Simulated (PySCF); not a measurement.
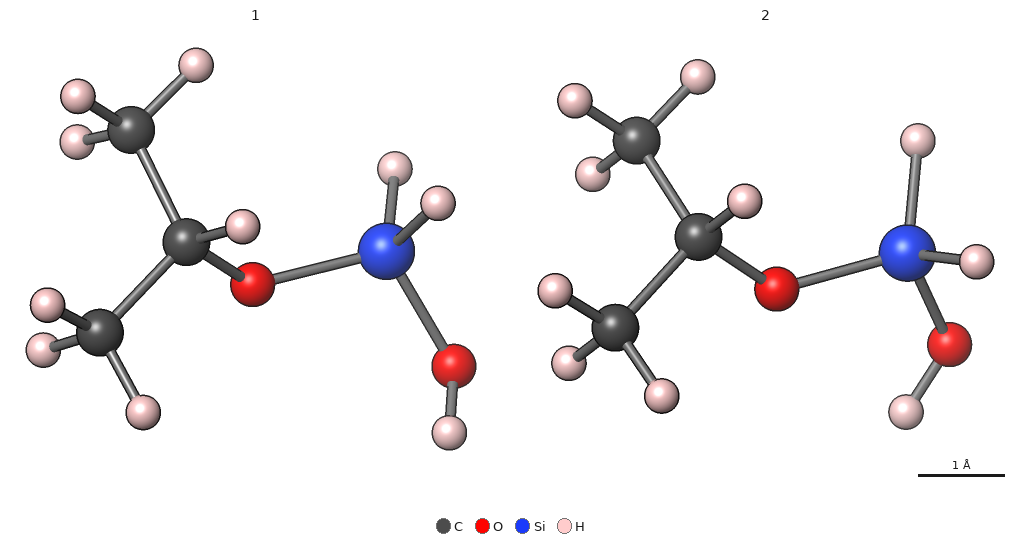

Two geometries of C₃H₁₀O₂Si, drawn at one scale. One is the start of a relaxation, the other its converged end. The picture is a ball-and-stick view, seen at a tilt.

Level of theory: PySCF 2.14.0, density-fitted response routines, PBE0-D3(BJ)/def2-SVP geometry optimisation, gas phase. 

> Which of the two is the end point?

Structure 1 is the relaxed one. The start comes from GFN2-xTB. After 11 geometry steps the energy has fallen by 3.52 kcal/mol. The largest force component goes from 1.2 to 0.017 eV/Å. The atom that moves furthest after the best rigid fit is an H atom (1.18 Å). Largest moves by element: H 1.18 Å, O 0.40 Å, Si 0.33 Å, C 0.31 Å. Among the contacts that change: O–Si 1.622 → 1.658 Å, H–Si 1.465 → 1.499 Å, C–H 1.087 → 1.100 Å, C–O 1.403 → 1.414 Å. Among the angles between lasting bonds that change: O–Si–O 104.5° → 109.4°, O–Si–H 110.0° → 106.8°, Si–O–H 119.4° → 116.5°. Among other motions, groups turn about O–Si by about 40°, O–Si by about 40°. The run took about 2.2 core-minutes on a shared host.
